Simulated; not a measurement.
# Where in k electrons pass: W(100) / three layers of Ta(100) / W(100)

Electrons pass W(100) / three layers of Ta(100) / W(100) along the stacking direction (PBE). Each point is one wave vector in the plane, which is kept on the way through; one spin is counted, at 0.01 eV from the Fermi level. The mesh has 24 × 24 points. All parts share one lattice in the plane, so those that would have another are stretched or squeezed there. The atoms stand where they were built, without relaxation. Spin–orbit coupling is left out.

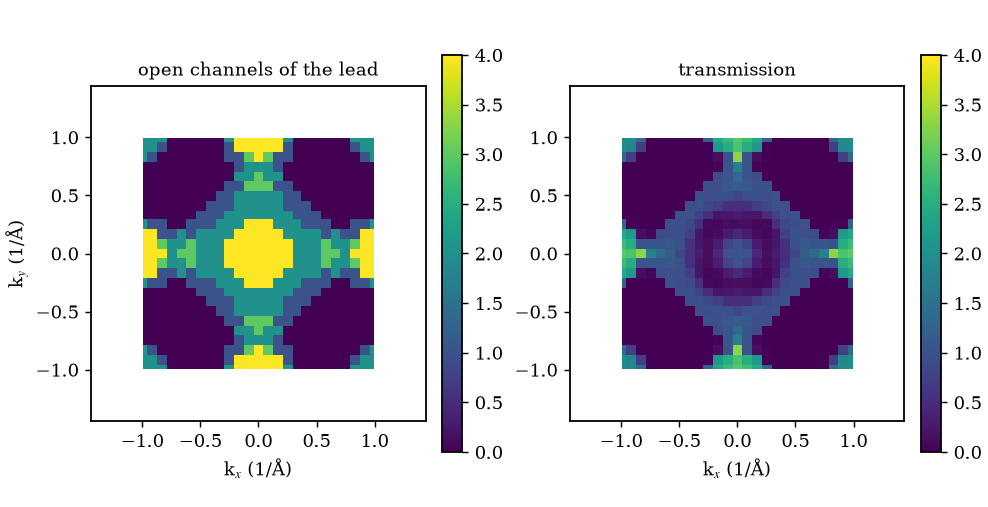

Averaged over the zone the lead offers 1.22 channels a cell and 0.51 passes, 42 %. Over 45 % of the zone the lead has no channel at this energy, so nothing can pass there.

Values given without a source come from calculations.

Measured cost: 2.4 min on 4 threads of Intel Xeon Platinum 8488C (Sapphire Rapids), shared host (SCF and transmission, PBE, Ta3W11, 14 atoms, k-mesh 12×12×2, cutoff 420 eV).
